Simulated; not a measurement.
```sh
dft run in.yaml --threads 2 --pin off --events-out ev --progress --plain --max-ram 4352MiB
```

```yaml
crystal:
  periodic: [false, false, false]
  atoms:
    - {symbol: C, position_ang: [-0.868249, 0.262500, -0.436587]}
    - {symbol: B, position_ang: [0.271582, 0.126194, 0.626227]}
    - {symbol: Na, position_ang: [2.755825, 0.249635, 0.278216]}
    - {symbol: H, position_ang: [-1.202731, 1.307221, -0.293496]}
    - {symbol: H, position_ang: [-0.595421, 0.163693, -1.488224]}
    - {symbol: H, position_ang: [-1.755258, -0.350580, -0.230276]}
    - {symbol: H, position_ang: [-0.144182, 0.018753, 1.761353]}
basis:
  gaussian: {orbitals: def2-TZVPP}
hamiltonian: {xc: {name: wB97M-V}}
```

What structure does this define?

The molecule is CH₄BNa. The point group is C1. Coordination: 1 C tetrahedral; 1 B trigonal planar.

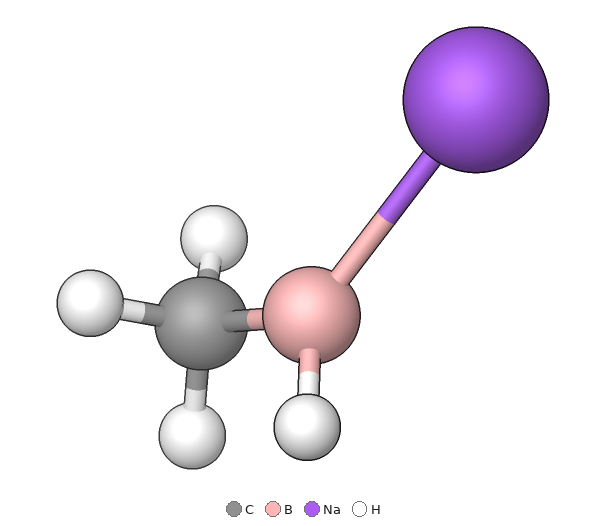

The wB97M-V/def2-TZVPP run behind this (7 atoms in its input) took 5.5 s of wall time on 2 threads of Arm Neoverse V2. The host was shared with other jobs. The program was a development build.
